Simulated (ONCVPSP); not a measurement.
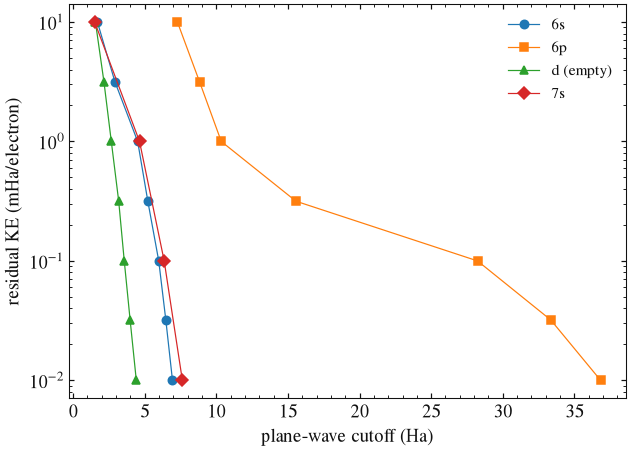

Residual kinetic energy of the pseudo-waves (the first of each channel, and further valence shells) beyond the plane-wave cutoff, as the generator prints it.

Input of ONCVPSP 4.0.1:

```
# ATOM AND REFERENCE CONFIGURATION
# atsym  z   nc   nv     iexc    psfile
  Ra 88.00   13    3        4      upf
#
#   n    l    f
    1    0    2.00
    2    0    2.00
    2    1    6.00
    3    0    2.00
    3    1    6.00
    3    2   10.00
    4    0    2.00
    4    1    6.00
    4    2   10.00
    4    3   14.00
    5    0    2.00
    5    1    6.00
    5    2   10.00
    6    0    2.00
    6    1    6.00
    7    0    2.00
#
# PSEUDOPOTENTIAL AND OPTIMIZATION
# lmax
    2
#
#   l,   rc,      ep,       ncon, nbas, qcut
    0    3.10    0.00    4    7    4.00
    1    1.95    0.00    4    7    4.60
    2    2.85    0.22    4    9    3.20
#
# LOCAL POTENTIAL
# lloc, lpopt,  rc(5),   dvloc0
    4    4    1.40    1.00
#
# VANDERBILT-KLEINMAN-BYLANDER PROJECTORs
# l, nproj, debl
    0    2    0.50
    1    3    1.90
    2    1    2.10
#
# MODEL CORE CHARGE
# icmod, fcfact, rcfact
    3    3.00    1.55
#
# LOG DERIVATIVE ANALYSIS
# epsh1, epsh2, depsh
   -3.00    5.00    0.02
#
# OUTPUT GRID
# rlmax, drl
    6.00    0.01
#
# TEST CONFIGURATIONS
# ncnf
    4
# nvcnf
#   n    l    f
    3
    6    0    2.00
    6    1    6.00
    7    0    1.00
#
    3
    6    0    2.00
    6    1    6.00
    7    0    0.00
#
    3
    6    0    2.00
    6    1    6.00
    7    0    1.50
#
    4
    6    0    2.00
    6    1    6.00
    7    0    0.00
    7    1    2.00
#
```

Command:
```bash
oncvpsp.x < Ra.dat > Ra.out
```

Functional and relativity: PBE, scalar-relativistic.

In the d channel the program set the typed energies aside and used 0.050 Ha.

Question: Which cutoffs does the potential need for its occupied states?

Answer: 10 Ha for 1 mHa and 28 Ha for 0.1 mHa per electron. The first is set by 6p.

Question: Which wave is the hardest at 1 mHa per electron, and which settings govern it?

Answer: 6p, with rc = 1.95 bohr and qcut = 4.6 1/bohr. The optimisation minimises, but can't always remove, the kinetic energy above qcut²/2 = 10.6 Ha, and a larger rc would as a rule soften the wave at some cost in transferability.

Question: At which cutoff does each wave reach 1 mHa per electron?

Answer: 6p: 10 Ha; 7s: 4.7 Ha; 6s: 4.5 Ha; d (empty): 2.7 Ha.

The potential isn't sound: its ghost test gives GHOST(-) flagged for p at -154.9 eV; GHOST(+) flagged for s at 5.8 eV.

Timing: the ONCVPSP run behind this took 6.5 s on one thread (processor not recorded).
